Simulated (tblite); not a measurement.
# Molecular dynamics, with input and output: C₅H₃F₃O₂

C₅H₃F₃O₂, computed with GFN2-xTB Langevin dynamics, gas phase (tblite 0.8.0).

It belongs to a series of runs on one base structure; here: H on C replaced by CF=CF2.

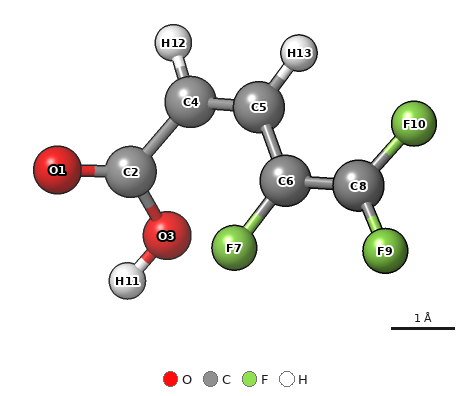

Fig. 1: The structure as given in the input (ball-and-stick view, seen at a tilt; atoms are numbered from 1 in the order of the input).

Summary:

```tsv
quantity	value
outcome	finished
mean temperature over the second half	355 K
trajectory	41 frames kept, 1000 fs
hardware	1 CPU thread, shared host
wall time	38 s
peak memory	0.19 GiB
```

Input:
```
{"job": {"kind": "md", "xc": "GFN2-xTB", "basis": "xTB", "temperature": 300, "steps": 2000, "every": 50}, "charge": 0, "multiplicity": 1}
O      2.895557    -0.465108    -0.251499
C      1.764821    -0.570919    -0.638702
O      1.340312    -0.126431    -1.822099
C      0.684816    -1.263421     0.121006
C     -0.443218    -0.696877     0.551176
C     -0.801068     0.695359     0.388690
F      0.112924     1.548338    -0.104156
C     -1.994005     1.197395     0.730427
F     -2.365041     2.458403     0.614755
F     -2.973150     0.459347     1.233436
H      2.052250     0.339975    -2.288605
H      0.895403    -2.296504     0.353640
H     -1.173990    -1.279071     1.094203
```

The first line tells a small driver script what to run in tblite; the rest is the geometry in Å.

Launch command:
```bash
OMP_NUM_THREADS=1 python <driver script> task.json out
```

Log:
```
t/fs     T/K      E/eV
    0.0   250.0   -939.06708
   25.0   160.8   -938.81968
   50.0   137.7   -938.78865
   75.0   250.2   -938.79452
  100.0   201.8   -938.76964
  125.0   194.1   -938.67720
  150.0   125.0   -938.46901
  175.0   295.4   -938.63687
  200.0   288.3   -938.58946
  225.0   379.7   -938.76895
  250.0   220.0   -938.52004
  275.0   328.3   -938.56138
  300.0   330.3   -938.57715
  325.0   242.7   -938.50277
  350.0   287.6   -938.45323
  375.0   310.1   -938.60070
  400.0   373.0   -938.54863
  425.0   467.8   -938.59018
  450.0   349.9   -938.34499
  475.0   388.1   -938.49846
  500.0   357.4   -938.33103
  525.0   247.2   -938.16988
  550.0   369.4   -938.34532
  575.0   312.5   -938.32369
  600.0   337.8   -938.41415
  625.0   314.9   -938.31373
  650.0   322.3   -938.31425
  675.0   383.6   -938.49389
  700.0   425.4   -938.67462
  725.0   446.5   -938.56768
  750.0   296.2   -938.34283
  775.0   330.8   -938.38010
  800.0   448.6   -938.46254
  825.0   335.5   -938.31108
  850.0   392.9   -938.41931
  875.0   327.0   -938.45021
  900.0   260.5   -938.39588
  925.0   254.0   -938.28646
  950.0   550.3   -938.71544
  975.0   340.6   -938.52090
 1000.0   396.9   -938.61358
```

Trajectory as extended XYZ (Å, eV, eV/Å), 16 of the 41 frames kept, from step=0 to step=40:
```
13
Properties=species:S:1:pos:R:3:forces:R:3 step=0 time_fs=0.0 energy=-939.06708 temperature=250.0
O     2.8956   -0.4651   -0.2515    0.0082   0.0008   0.0007
C     1.7648   -0.5709   -0.6387   -0.0019  -0.0025  -0.0006
O     1.3403   -0.1264   -1.8221   -0.0025  -0.0012  -0.0003
C     0.6848   -1.2634    0.1210   -0.0001  -0.0010   0.0033
C    -0.4432   -0.6969    0.5512   -0.0006  -0.0008   0.0008
C    -0.8011    0.6954    0.3887   -0.0027  -0.0012  -0.0028
F     0.1129    1.5483   -0.1042   -0.0029   0.0033  -0.0020
C    -1.9940    1.1974    0.7304    0.0028   0.0022   0.0027
F    -2.3650    2.4584    0.6148    0.0013   0.0022   0.0011
F    -2.9732    0.4593    1.2334   -0.0026   0.0002  -0.0010
H     2.0522    0.3400   -2.2886   -0.0002   0.0021  -0.0002
H     0.8954   -2.2965    0.3536    0.0026  -0.0015   0.0005
H    -1.1740   -1.2791    1.0942   -0.0014  -0.0026  -0.0023
13
Properties=species:S:1:pos:R:3:forces:R:3 step=3 time_fs=75.0 energy=-938.79452 temperature=250.2
O     2.9233   -0.4421   -0.2363   -0.4052  -0.1133  -0.3420
C     1.8008   -0.5556   -0.6683   -0.0868  -0.1005   1.4946
O     1.3457   -0.0107   -1.7629    0.9570   1.4213  -1.1574
C     0.7175   -1.2696    0.0856   -0.4260  -0.6774   0.3075
C    -0.4648   -0.7495    0.5189    1.5851  -1.6185  -0.3256
C    -0.8592    0.5911    0.2741   -0.7515   0.5720   1.0119
F     0.0044    1.4522   -0.2702    0.1531   0.2007  -0.3791
C    -1.9689    1.1612    0.7767   -0.7340   0.2251   0.0959
F    -2.3356    2.4112    0.5361    0.2463   0.0951  -0.0306
F    -2.9369    0.5975    1.5042    0.5500  -0.3115  -0.3794
H     2.0097    0.6850   -2.0604   -0.8088  -0.9554  -0.0199
H     0.9956   -2.3140    0.3124   -0.3237   0.6860   0.0534
H    -1.1063   -1.4119    1.1102    0.0444   0.5765  -0.3293
13
Properties=species:S:1:pos:R:3:forces:R:3 step=5 time_fs=125.0 energy=-938.67720 temperature=194.1
O     2.8421   -0.4660   -0.1147    0.8730   0.2895   0.2353
C     1.7763   -0.6378   -0.5979   -1.9007  -0.3567  -0.1891
O     1.4005   -0.2616   -1.8469    0.7724   1.1568   0.5084
C     0.5956   -1.3254    0.1456    2.3960   0.2635  -1.7620
C    -0.4864   -0.6925    0.5063   -0.9150   0.3740  -0.1630
C    -0.8213    0.6813    0.3323    0.8401   1.2026  -1.0194
F    -0.0257    1.4912   -0.4191    0.3304  -0.2362   0.1823
C    -1.9228    1.2834    0.7441   -1.3919  -0.5403   1.0960
F    -2.3138    2.5270    0.6225    0.1830   0.1392  -0.2129
F    -2.8250    0.5972    1.4664    0.0993   0.2215  -0.1125
H     1.9379    0.5338   -2.1714   -0.5663  -1.5023   0.4188
H     0.6930   -2.3764    0.2728    0.1300  -0.4875   0.1560
H    -1.3012   -1.2657    0.8431   -0.8502  -0.5244   0.8621
13
Properties=species:S:1:pos:R:3:forces:R:3 step=8 time_fs=200.0 energy=-938.58946 temperature=288.3
O     2.8064   -0.2933   -0.2245    0.6758   0.2317   1.0208
C     1.7515   -0.6207   -0.6418   -1.0627  -0.7616  -1.9777
O     1.4541   -0.5609   -1.9637    0.3134   0.0270  -0.4859
C     0.6070   -1.3204    0.0541   -1.3334   1.6178   2.0741
C    -0.4605   -0.6431    0.6390    1.6855  -2.1229  -1.0076
C    -0.8262    0.6988    0.4150   -0.1484   1.5351  -0.6720
F     0.0707    1.3886   -0.3531   -0.8330   0.1878   0.4562
C    -2.0044    1.2747    0.7891    0.9848   1.6407  -0.4581
F    -2.3217    2.6053    0.5778    0.4495  -1.9099   0.1744
F    -2.9090    0.7122    1.5586    0.0209  -0.1256  -0.0880
H     2.1830   -0.2739   -2.5864   -0.6662  -0.1136   1.1211
H     0.7740   -2.3628    0.3368   -0.0411   0.4616  -0.2725
H    -1.1878   -1.1255    1.2597   -0.0451  -0.6681   0.1150
13
Properties=species:S:1:pos:R:3:forces:R:3 step=11 time_fs=275.0 energy=-938.56138 temperature=328.3
O     2.7156   -0.1258   -0.1336   -2.0226  -0.8051  -0.5114
C     1.6526   -0.5911   -0.5090    0.5303  -0.2255   0.6513
O     1.2528   -0.6415   -1.7920   -0.1586  -0.0601   0.9532
C     0.5878   -1.3110    0.3719    1.6653  -0.8675   0.0892
C    -0.5264   -0.7248    0.7700    0.1012   2.0140  -0.7994
C    -0.7840    0.6699    0.3424    1.6683  -0.9074  -0.6470
F     0.0893    1.3833   -0.4492   -0.5932  -0.8428   0.3482
C    -1.9211    1.2637    0.6131   -0.1416   0.0605   0.9319
F    -2.2548    2.4187    0.1585   -0.7182   1.5202  -0.4144
F    -2.6873    0.8689    1.6101   -0.8125  -0.2437   0.0431
H     1.8002   -0.0698   -2.3285    0.4530   0.2190  -0.4234
H     0.8890   -2.3330    0.7040   -0.3631   0.9369  -0.4129
H    -1.3831   -1.0268    1.3449    0.3919  -0.7985   0.1916
13
Properties=species:S:1:pos:R:3:forces:R:3 step=13 time_fs=325.0 energy=-938.50277 temperature=242.7
O     2.7737   -0.2009   -0.1415    1.5419   0.5531   0.7268
C     1.7207   -0.5691   -0.5203   -1.5723  -0.7988  -1.0671
O     1.2646   -0.4326   -1.7583    0.0264   0.1552  -0.6110
C     0.7231   -1.2609    0.3224   -1.3068   1.3973   1.6265
C    -0.3661   -0.6219    0.8755    2.4031  -1.5715  -0.7977
C    -0.7854    0.6008    0.3280   -2.7121   1.1391   1.6571
F    -0.0920    1.2391   -0.5818    0.7463   0.5459  -0.7757
C    -1.8875    1.2947    0.7516   -0.4495  -1.2129   0.1068
F    -2.2596    2.3925    0.1191   -0.3064   0.0775   0.4546
F    -2.8477    0.8128    1.6207    1.4447   0.7846  -1.1685
H     1.8069    0.1779   -2.2845    0.1039  -0.1484  -0.0347
H     1.0242   -2.1015    0.8686    0.6407  -1.2015   0.2425
H    -0.7916   -1.0760    1.7582   -0.5598   0.2804  -0.3596
13
Properties=species:S:1:pos:R:3:forces:R:3 step=16 time_fs=400.0 energy=-938.54863 temperature=373.0
O     3.0619   -0.2534   -0.1793   -0.7310  -0.5508  -0.2352
C     1.9694   -0.6125   -0.5317   -1.4987   0.6605   0.7287
O     1.5032   -0.5484   -1.7946   -0.2159  -0.5480   1.2532
C     0.8301   -1.1152    0.4552    0.1517   2.0124  -2.3658
C    -0.4104   -0.6405    0.6545    0.6072   1.8972   0.1944
C    -0.9439    0.7161    0.2602    1.4940  -1.7591  -0.3282
F    -0.2524    1.4198   -0.6939   -0.5713  -0.4633   0.8502
C    -2.0228    1.2642    0.8125    0.3393  -0.3280  -0.9742
F    -2.5457    2.3598    0.3618   -0.4084   1.5720  -0.3482
F    -2.8642    0.7200    1.6418   -0.2073  -0.7693   0.8862
H     2.1525   -0.1946   -2.3964    0.5438   0.2788  -0.3953
H     1.0714   -2.0305    0.8481    0.5751  -1.8729   0.9833
H    -1.0294   -1.1032    1.4128   -0.0786  -0.1295  -0.2491
13
Properties=species:S:1:pos:R:3:forces:R:3 step=19 time_fs=475.0 energy=-938.49846 temperature=388.1
O     3.0601   -0.3189   -0.0806   -0.8046   0.1216  -0.0012
C     2.0140   -0.5609   -0.6313    0.5213  -0.4899  -0.5846
O     1.9411   -0.5926   -1.9920    0.0558   0.4695   0.8578
C     0.7741   -1.0519    0.0683   -0.5521   1.4690  -0.6279
C    -0.3762   -0.4298    0.3803   -0.0681   0.1997   0.0724
C    -0.9439    0.9082    0.1451   -1.9116  -0.8659   2.0351
F    -0.4803    1.7933   -0.6992    0.5703   0.4639  -0.6834
C    -2.0902    1.1888    0.8611    0.3475  -0.7504   0.1294
F    -2.9596    2.1917    0.8637    0.7979   0.1302  -0.5510
F    -2.5762    0.3266    1.7942    0.5749   0.2539  -0.6845
H     2.7819   -0.2365   -2.3586   -0.4606  -0.3082   0.1620
H     0.7525   -2.0703    0.3410    0.6131  -0.9176   0.2298
H    -1.0819   -1.0274    0.9732    0.3161   0.2240  -0.3539
13
Properties=species:S:1:pos:R:3:forces:R:3 step=21 time_fs=525.0 energy=-938.16988 temperature=247.2
O     3.0240   -0.2528   -0.0574   -1.2939   0.1611  -1.0462
C     2.0297   -0.3681   -0.7627    1.6012   0.0474   0.0026
O     2.1222   -0.3870   -2.1274   -0.2873  -0.2365   1.5264
C     0.7855   -0.8580   -0.1474    0.5580  -1.6945  -0.1131
C    -0.3831   -0.5503    0.3802    0.3000   3.2951  -1.2957
C    -1.0743    0.7833    0.2683    2.3552  -0.7911  -1.6596
F    -0.6778    1.7310   -0.6661   -0.1065  -1.3374   0.9251
C    -2.0920    1.0858    1.0200   -1.9366   0.1639   0.7804
F    -2.9046    2.1173    0.8329    0.1806  -0.1725   0.5003
F    -2.5272    0.2326    1.9491   -0.1785   0.4394  -0.0656
H     3.0614   -0.5224   -2.3256   -0.0018   0.3859  -0.2536
H     0.9939   -1.9337    0.0545    0.2404   0.4795  -0.2808
H    -0.8437   -1.3525    0.8395   -1.4308  -0.7403   0.9796
13
Properties=species:S:1:pos:R:3:forces:R:3 step=24 time_fs=600.0 energy=-938.41415 temperature=337.8
O     2.9142    0.1297   -0.0231    0.2615   0.8007  -0.1129
C     1.9626   -0.1369   -0.7154    0.6869  -1.2290   1.6090
O     1.9574   -0.0614   -2.0156    0.0629   0.3467  -1.1872
C     0.9093   -0.9800   -0.0500   -1.5609   0.6684  -1.4299
C    -0.3666   -0.7202    0.3038    1.2671   1.0869  -1.0782
C    -1.1043    0.5765    0.1120    0.4690  -1.0650   0.9367
F    -0.8378    1.4567   -0.8927    0.1644  -0.9095   0.6658
C    -2.0136    0.9404    1.0324   -0.0828   0.2205  -0.8366
F    -2.7032    2.0712    0.8943   -0.0856  -0.2966   0.4940
F    -2.4141    0.1866    2.0500    0.1173   0.3989  -0.3017
H     2.8105    0.2834   -2.3875   -0.6798  -0.1213   0.4609
H     1.2005   -2.0142   -0.0540    0.4049  -0.1416   0.4391
H    -0.7980   -1.5779    0.7692   -1.0250   0.2408   0.3412
13
Properties=species:S:1:pos:R:3:forces:R:3 step=27 time_fs=675.0 energy=-938.49389 temperature=383.6
O     2.8132    0.3972    0.0040   -0.6039  -0.8459  -0.1075
C     1.9040   -0.1130   -0.6125   -0.1869   0.9741   0.5643
O     1.5675    0.2705   -1.8217   -0.2153   0.2323  -0.8284
C     0.8789   -1.0458   -0.0897    1.2106  -1.9667   1.1563
C    -0.3818   -0.7959    0.2602    1.1270  -0.1039   0.1289
C    -1.0201    0.4628    0.0200   -1.6596  -0.2580   2.0295
F    -0.7964    1.0514   -1.1182    0.0447   1.1254  -0.8529
C    -1.8890    0.8984    0.9671   -0.6224   1.0582  -0.3689
F    -2.6035    2.0746    0.9356    0.9105  -1.5205   0.0711
F    -2.1611    0.2068    2.0929    0.2828   0.6460  -0.9222
H     1.9983    1.1079   -2.0145    0.4035   0.2513  -0.5058
H     1.2995   -2.0256    0.2396   -0.2818   0.7480  -0.3099
H    -0.8661   -1.4769    0.9262   -0.4093  -0.3402  -0.0545
13
Properties=species:S:1:pos:R:3:forces:R:3 step=29 time_fs=725.0 energy=-938.56768 temperature=446.5
O     2.8104    0.2730   -0.0071    1.8691   0.8051   1.1007
C     1.8441   -0.0869   -0.5731   -1.3799  -0.5572  -1.0270
O     1.4757    0.3558   -1.7780    0.4115   0.9270  -0.7387
C     0.9407   -1.1590    0.0032   -1.3162   1.0008  -0.6072
C    -0.3848   -0.8981    0.1993    1.4402  -0.9034   0.2853
C    -1.0142    0.4069    0.0377   -0.2775   0.2499  -0.3804
F    -0.8060    1.1675   -1.0552    0.0685  -0.1259   0.0006
C    -1.8967    0.8812    0.9199   -0.0604   0.9319  -0.3790
F    -2.5659    2.0414    0.8547    0.4002  -0.4780  -0.2120
F    -2.1061    0.3315    2.0807   -0.3120  -0.6448   0.8358
H     2.0080    1.1323   -2.1927   -0.7425  -1.5721   1.1835
H     1.5238   -2.0485    0.2407   -0.7643   0.1048  -0.0067
H    -1.0845   -1.6352    0.6253    0.6634   0.2617  -0.0548
13
Properties=species:S:1:pos:R:3:forces:R:3 step=32 time_fs=800.0 energy=-938.46254 temperature=448.6
O     3.0024   -0.0482   -0.0442    0.5294   0.3767   0.5458
C     1.9543   -0.1440   -0.6054   -0.6974  -1.0550  -1.2748
O     1.6703    0.4297   -1.7742   -1.6029  -1.2094   0.8796
C     0.9176   -1.0901   -0.1457   -2.2304   0.5732   1.3753
C    -0.3620   -0.7903    0.2647    2.1089   0.6102  -0.9539
C    -1.1143    0.4009    0.0859    0.7823   2.0918  -1.5342
F    -0.7633    1.2809   -0.9624   -0.4732  -1.1126   1.1400
C    -2.0194    0.9204    0.9234    0.3340  -1.3038   0.8247
F    -2.5872    2.0699    0.8124   -0.6085   0.9338  -0.1135
F    -2.3933    0.2964    2.0614    0.0893   0.2556  -0.6947
H     2.3420    1.0309   -1.9616    1.7664   1.7222  -0.8535
H     1.2370   -2.0258    0.2552    0.6150  -0.3659  -0.0328
H    -0.8442   -1.3569    0.9923   -0.6128  -1.5168   0.6920
13
Properties=species:S:1:pos:R:3:forces:R:3 step=35 time_fs=875.0 energy=-938.45021 temperature=327.0
O     3.0685   -0.2344   -0.1659   -1.0074  -0.1302  -0.7404
C     1.9672   -0.2280   -0.6730   -1.1872  -0.6868   1.0396
O     1.5392    0.5849   -1.6168    3.0312   0.9335  -1.0402
C     0.8208   -1.1251   -0.1308    2.4802   0.2014   0.2377
C    -0.3946   -0.7736    0.2344   -1.1337   1.5461   0.4181
C    -1.1111    0.5215    0.0602    1.9085  -1.2911  -0.7313
F    -0.7077    1.3399   -0.9264   -0.4997   0.0150   0.3073
C    -1.9740    0.9188    0.9779   -0.4995   1.6176  -0.8930
F    -2.5649    2.1282    0.8735    0.0121  -0.7424   0.5599
F    -2.3750    0.1868    1.9739   -0.4713  -0.1121   0.6641
H     2.3989    1.0904   -1.9693   -2.2364  -0.8533   0.7053
H     1.2378   -2.0345    0.3152   -0.2257   0.1652  -0.4220
H    -0.9398   -1.3554    0.9512   -0.1712  -0.6629  -0.1051
13
Properties=species:S:1:pos:R:3:forces:R:3 step=37 time_fs=925.0 energy=-938.28646 temperature=254.0
O     3.0487   -0.2227   -0.4133   -0.1514  -0.1114   0.0388
C     1.8961   -0.2361   -0.7618    0.0346  -0.8327   0.1696
O     1.3790    0.5106   -1.6924    0.4999   1.3111  -2.1809
C     0.8698   -1.1699   -0.1808   -2.2871   3.4254   0.7009
C    -0.3797   -0.7130    0.2584    3.1094  -0.6620  -0.5411
C    -0.9732    0.6168    0.1410    0.0285  -3.4739   1.6217
F    -0.5703    1.5127   -0.6650    0.6385   1.9522  -1.6146
C    -1.9261    0.8599    1.0346   -1.1823   2.7650  -0.9232
F    -2.5598    2.0855    0.9473    0.3263  -1.1535   0.6207
F    -2.4674    0.0802    1.9134   -0.2823  -0.3717   0.5108
H     2.0198    1.0501   -2.2715   -0.7884  -0.7841   1.2949
H     1.3159   -2.0119    0.2094    0.3518  -1.7939   0.5623
H    -0.8701   -1.3259    0.9950   -0.2976  -0.2703  -0.2599
13
Properties=species:S:1:pos:R:3:forces:R:3 step=40 time_fs=1000.0 energy=-938.61358 temperature=396.9
O     3.0799   -0.2010   -0.4223   -1.7391   0.6724  -0.2883
C     1.9002   -0.1556   -0.7290    0.7225  -1.1648  -1.1869
O     1.4194    0.3398   -1.9072    1.0226   0.3980   0.7455
C     0.8588   -1.0280   -0.0874    0.6673   0.8858  -0.1098
C    -0.3786   -0.7621    0.2771   -1.3903   0.8366   1.0258
C    -0.9118    0.5891    0.2670   -1.1657   0.0072   0.5343
F    -0.2783    1.5886   -0.3576    0.2062   0.0119  -0.1147
C    -2.0148    0.9485    0.9652    0.5017  -3.0069  -0.0372
F    -2.5999    2.0740    0.9668   -0.8356   1.8592   0.2003
F    -2.7446    0.0135    1.6677    0.7485   0.9406  -0.6773
H     2.0970    0.8528   -2.4158   -0.4662  -0.4791   0.5568
H     1.2113   -1.9610    0.2027    0.8406  -1.5506   0.0530
H    -1.0586   -1.4804    0.8051    0.8874   0.5896  -0.7014
```

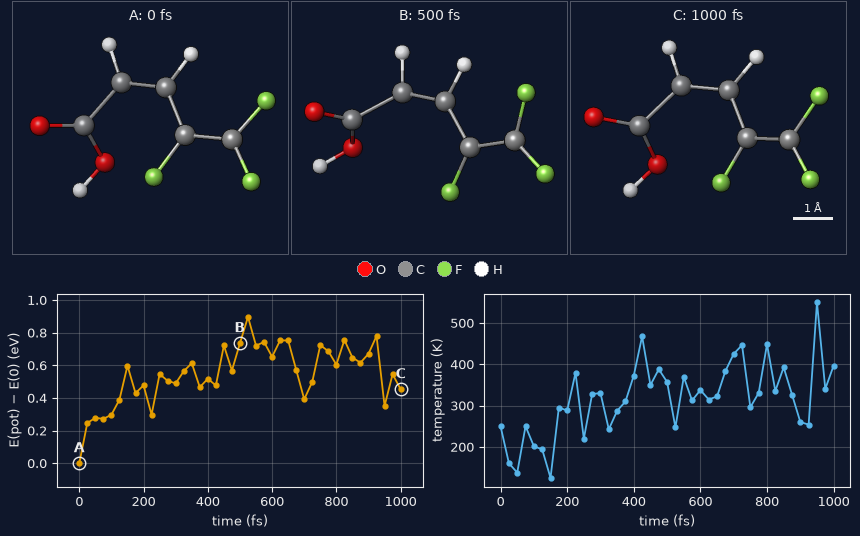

Fig. 2: Frames of the molecular dynamics (ball-and-stick, seen at a tilt) above the curves, on which the letters mark them. The trajectory kept here has 41 frames over 1000 fs. The temperature starts at 250 K, ranges from 125 to 550 K and averages 355 K over the second half. The potential energy ends 0.454 eV above its first value. After an unweighted best fit of the last frame on the first, the root-mean-square displacement is 0.22 Å, and F7 has moved furthest (0.40 Å).
